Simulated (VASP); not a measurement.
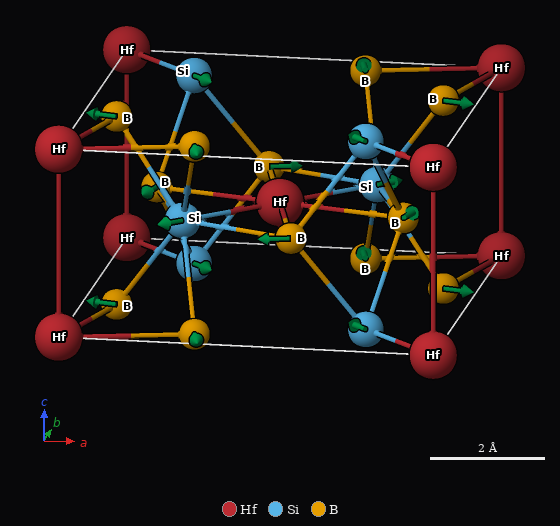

This is a relaxation of crystalline HfSi$_{2}$B$_{4}$ (a generated structure, set up in P4_2/mnm). The starting structure is drawn; green arrows show the displacements (the part carried along by the change of the cell is left out), at their true length.

Style: ball-and-stick. Shown: the cell of the calculation, slightly off an axis.

The run lets cell and atoms move.

Method: Kohn-Sham DFT of a periodic cell, PBE, VASP PAW PBE potentials, recommended in VASP 6.6.1.

The input:
```
PREC     = Normal         # precision mode
ENCUT    = 520            # plane-wave cutoff, eV
EDIFF    = 1E-4           # SCF threshold, eV
ISMEAR   = 0              # smearing method
SIGMA    = 0.15           # smearing width, eV
LREAL    = Auto         
LASPH    = T              # aspherical terms in the spheres
NELM     = 60             # most SCF steps
ALGO     = Fast           # electronic algorithm
ISIF     = 3              # what is computed and relaxed
LWAVE    = F              # write WAVECAR
LCHARG   = F              # write CHGCAR
GGA      = PE             # functional
IBRION   = 2              # ionic algorithm
NSW      = 24             # ionic steps
EDIFFG   = -0.08          # ionic threshold
KPAR     = 4
```

Launched with:
```bash
cat potpaw_PBE.64/Hf_pv/POTCAR potpaw_PBE.64/Si/POTCAR potpaw_PBE.64/B/POTCAR > POTCAR
mpirun -np 4 vasp_std > vasp.out
```

Question: Describe the change and its energy.

Answer: The largest moves relative to the cell, 0.64 Å, are those of B atoms. By element the largest moves are B 0.64 Å, Si 0.59 Å. Hf stays in place. The drawn cell changes as follows: a = b 6.700 → 7.064 Å (+5.4 %), c 3.430 → 2.962 Å (−13.7 %); the volume changes by −4.0 %. Near-neighbour distances that change, for instance: Hf–Si 2.085 → 2.783 Å, B–B 2.404 → 1.849 Å, Hf–Si 3.159 → 2.661 Å, Si–Si 3.430 → 2.962 Å. Among the angles between lasting bonds that change: Si–B–Si 104.2° → 77.3°, Hf–B–Si 87.3° → 64.4°. The space group stays P4_2/mnm (No. 136). The energy falls by 1284 meV per atom in 17 geometry steps. Largest force component: 6.8 eV/Å at the start, 0.054 eV/Å at the end. The pressure goes from 19.00 to −0.54 GPa.

Cost: the PBE cell relaxation behind this (14 atoms in its input) took 2.1 min of wall time on 4 MPI ranks of Intel Xeon Platinum 8488C (Sapphire Rapids). The host was shared, so the time is rough.
